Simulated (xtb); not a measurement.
CH$_{4}$BF$_{2}$Ga: frequency calculation (part 1 of 2)

CH$_{4}$BF$_{2}$Ga, computed with GFN1-xTB (xtb 6.7.1).

The geometry was optimised with GFN1-xTB.

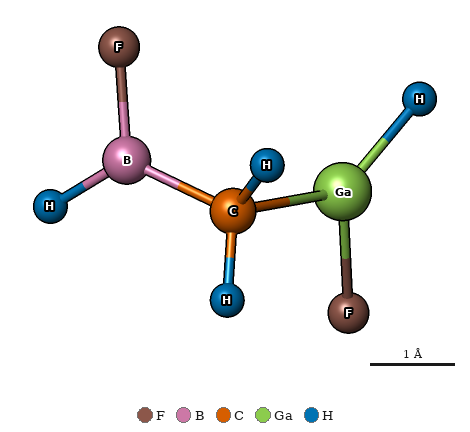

The structure (ball-and-stick view, seen at a tilt). Sticks mark near contacts. Bond lengths as drawn: B–C 1.52 Å, B–F 1.35 Å, B–H 1.19 Å, C–Ga 2.02 Å, C–H 1.09 Å, F–Ga 1.73 Å and Ga–H 1.53 Å.

The input (start.xyz):
```
9

F      1.60486     1.47464     0.30076
B      1.29498     0.16301     0.43717
C      0.38292    -0.44165    -0.62268
Ga    -1.44199     0.18538    -0.01414
F     -2.20273    -1.04523     0.93836
H      1.72813    -0.34961     1.42226
H      0.37914    -1.53357    -0.65308
H      0.53682    -0.03548    -1.62634
H     -2.29851     1.44092    -0.18081
```

File detailed.inp:
```
$chrg 0
$spin 0
$thermo
   temp=373.15
$end
```

Run on 1 thread of Arm Neoverse V1, 24 GiB of memory available, shared host.

Run as:
```bash
xtb start.xyz --gfn 1 --input detailed.inp --norestart --json --hess > xtb.out
```

Output:
```
* xtb version 6.7.1
   ID    Z sym.   atoms
    1    9 F      1, 5
    2    5 B      2
    3    6 C      3
    4   31 Ga     4
    5    1 H      6-9

           -------------------------------------------------
          |                Calculation Setup                |
           -------------------------------------------------

          program call               : xtb start.xyz --gfn 1 --input detailed.inp --norestart --json --hess
          coordinate file            : start.xyz
          omp threads                :                     1

           -------------------------------------------------
          |                 G F N 1 - x T B                 |
           -------------------------------------------------

      * Hamiltonian:
        H0-scaling (s, p, d)           1.850000    2.250000    2.000000
        zeta-weighting                 0.000000
      * Dispersion:
        s8                             2.400000
        a1                             0.630000
        a2                             5.000000
        s9                             0.000000
      * Repulsion:
        kExp                           1.500000
        rExp                           1.000000
      * Coulomb:
        alpha                          2.000000
        third order                    atomic
        anisotropic                    false
      * Halogen bond correction:
        rad-scale                      1.300000
        damping                        0.440000

          ...................................................
          :                      SETUP                      :
          :.................................................:
          :  # basis functions                  34          :
          :  # atomic orbitals                  33          :
          :  # shells                           19          :
          :  # electrons                        28          :
          :  # halogen bonds                     0          :
          :  max. iterations                   250          :
          :  Hamiltonian                  GFN1-xTB          :
          :  restarted?                      false          :
          :  GBSA solvation                  false          :
          :  PC potential                    false          :
          :  electronic temp.          300.0000000     K    :
          :  accuracy                    1.0000000          :
          :  -> integral cutoff          0.2500000E+02      :
          :  -> integral neglect         0.1000000E-07      :
          :  -> SCF convergence          0.1000000E-05 Eh   :
          :  -> wf. convergence          0.2000000E-04 e    :
          :  Broyden damping             0.4000000          :
          :  net charge                          0          :
          :  unpaired electrons                  0          :
          ...................................................

 iter      E             dE          RMSdq      gap      omega  full diag
   1    -17.4123521 -0.174124E+02  0.742E+00    5.60       0.0  T
   2    -17.4460004 -0.336484E-01  0.437E+00    5.33       1.0  T
   3    -17.4443597  0.164075E-02  0.107E+00    4.69       1.0  T
   4    -17.4487693 -0.440956E-02  0.506E-01    5.23       1.0  T
   5    -17.4501430 -0.137378E-02  0.809E-02    5.10       1.0  T
   6    -17.4501834 -0.403916E-04  0.712E-03    5.07       4.7  T
   7    -17.4501836 -0.165032E-06  0.258E-03    5.07      12.9  T
   8    -17.4501836 -0.419062E-08  0.129E-03    5.07      25.8  T
   9    -17.4501836 -0.375245E-08  0.654E-04    5.07      51.0  T
  10    -17.4501836 -0.296594E-08  0.872E-05    5.07     382.1  T
  11    -17.4501836 -0.520046E-10  0.243E-06    5.07   13726.5  T

   *** convergence criteria satisfied after 11 iterations ***

         #    Occupation            Energy/Eh            Energy/eV
      -------------------------------------------------------------
         1        2.0000           -0.8355951             -22.7377
       ...           ...                  ...                  ...
         8        2.0000           -0.5318101             -14.4713
         9        2.0000           -0.5092724             -13.8580
        10        2.0000           -0.4941817             -13.4474
        11        2.0000           -0.4914313             -13.3725
        12        2.0000           -0.4786530             -13.0248
        13        2.0000           -0.4615030             -12.5581
        14        2.0000           -0.4385935             -11.9347 (HOMO)
        15                         -0.2524423              -6.8693 (LUMO)
        16                         -0.2009490              -5.4681
        17                         -0.1505088              -4.0956
        18                         -0.1255751              -3.4171
        19                         -0.1171931              -3.1890
       ...                                ...                  ...
        33                          0.9237999              25.1379
      -------------------------------------------------------------
                  HL-Gap            0.1861512 Eh            5.0654 eV
             Fermi-level           -0.3455179 Eh           -9.4020 eV

 SCC (total)                   0 d,  0 h,  0 min,  0.007 sec
 SCC setup                      ...        0 min,  0.000 sec (  1.113%)
 Dispersion                     ...        0 min,  0.000 sec (  0.537%)
 classical contributions        ...        0 min,  0.000 sec (  0.121%)
 integral evaluation            ...        0 min,  0.001 sec ( 22.296%)
 iterations                     ...        0 min,  0.002 sec ( 36.651%)
 molecular gradient             ...        0 min,  0.002 sec ( 36.927%)
 printout                       ...        0 min,  0.000 sec (  2.114%)

         :::::::::::::::::::::::::::::::::::::::::::::::::::::
         ::                     SUMMARY                     ::
         :::::::::::::::::::::::::::::::::::::::::::::::::::::
         :: total energy             -17.354950805344 Eh    ::
         :: gradient norm              0.000059663533 Eh/a0 ::
         :: HOMO-LUMO gap              5.065430913782 eV    ::
         ::.................................................::
         :: SCC energy               -17.450183612034 Eh    ::
         :: -> electrostatic           0.052889722243 Eh    ::
         :: repulsion energy           0.097480905619 Eh    ::
         :: dispersion energy         -0.002248098929 Eh    ::
         :: halogen bond corr.         0.000000000000 Eh    ::
         :: add. restraining           0.000000000000 Eh    ::
         :: total charge              -0.000000000000 e     ::
         :::::::::::::::::::::::::::::::::::::::::::::::::::::

           -------------------------------------------------
          |                Numerical Hessian                |
           -------------------------------------------------
step length          :   0.00500
SCC accuracy         :   0.30000
Hessian scale factor :   1.00000
frozen atoms in %    :   0.00000    0
RMS gradient         :   0.00006
estimated CPU  time      0.00 min

writing file <hessian>, containing the non-mass-weighted Hessian matrix in atomic units (Eₕ/Bohr²).

 projected vibrational frequencies (cm⁻¹)
eigval :       -0.00    -0.00    -0.00    -0.00     0.00     0.00
eigval :       27.17    61.20   128.80   183.10   343.07   372.72
eigval :      490.88   507.97   547.81   703.40   758.39   875.60
eigval :      910.92  1020.53  1058.06  1212.90  1388.57  2004.87
eigval :     2495.57  2968.99  3006.89
           -------------------------------------------------
          |                Property Printout                |
           -------------------------------------------------

    * Orbital Energies and Occupations

         #    Occupation            Energy/Eh            Energy/eV
      -------------------------------------------------------------
         1        2.0000           -0.8355951             -22.7377
         2        2.0000           -0.7819206             -21.2771
         3        2.0000           -0.6311606             -17.1748
         4        2.0000           -0.5891983             -16.0329
         5        2.0000           -0.5628524             -15.3160
         6        2.0000           -0.5543278             -15.0840
         7        2.0000           -0.5454446             -14.8423
         8        2.0000           -0.5318101             -14.4713
         9        2.0000           -0.5092724             -13.8580
        10        2.0000           -0.4941817             -13.4474
        11        2.0000           -0.4914313             -13.3725
        12        2.0000           -0.4786530             -13.0248
        13        2.0000           -0.4615031             -12.5581
        14        2.0000           -0.4385935             -11.9347 (HOMO)
        15                         -0.2524424              -6.8693 (LUMO)
        16                         -0.2009490              -5.4681
        17                         -0.1505088              -4.0956
        18                         -0.1255751              -3.4171
        19                         -0.1171931              -3.1890
        20                         -0.0942333              -2.5642
        21                         -0.0827192              -2.2509
        22                         -0.0615438              -1.6747
        23                         -0.0397562              -1.0818
        24                         -0.0047634              -0.1296
        25                          0.0610456               1.6611
       ...                                ...                  ...
        33                          0.9237999              25.1379
      -------------------------------------------------------------
                  HL-Gap            0.1861511 Eh            5.0654 eV
             Fermi-level           -0.3455179 Eh           -9.4020 eV

  Mulliken/CM5 charges         n(s)   n(p)   n(d)
     1     -0.30747 -0.26383   1.801  5.507  0.000
     2      0.39843  0.15423   0.951  1.651  0.000
     3     -0.22325 -0.24372   1.052  3.171  0.000
     4      0.53105  0.48009   1.221  0.991  0.257
     5     -0.37572 -0.39193   1.787  5.589  0.000
     6     -0.07827  0.02749   1.078  0.000  0.000
     7      0.05954  0.11991   0.940  0.000  0.000
     8      0.05896  0.12004   0.941  0.000  0.000
     9     -0.06327 -0.00229   1.063  0.000  0.000

Wiberg/Mayer (AO) data.
largest (>0.10) Wiberg bond orders for each atom

 ---------------------------------------------------------------------------
     #   Z sym  total        # sym  WBO       # sym  WBO       # sym  WBO
```

The xtb run behind this (9 atoms in its input) took 0.3 s on one thread of Arm Neoverse V1. The machine was shared with other jobs, which can slow a run.
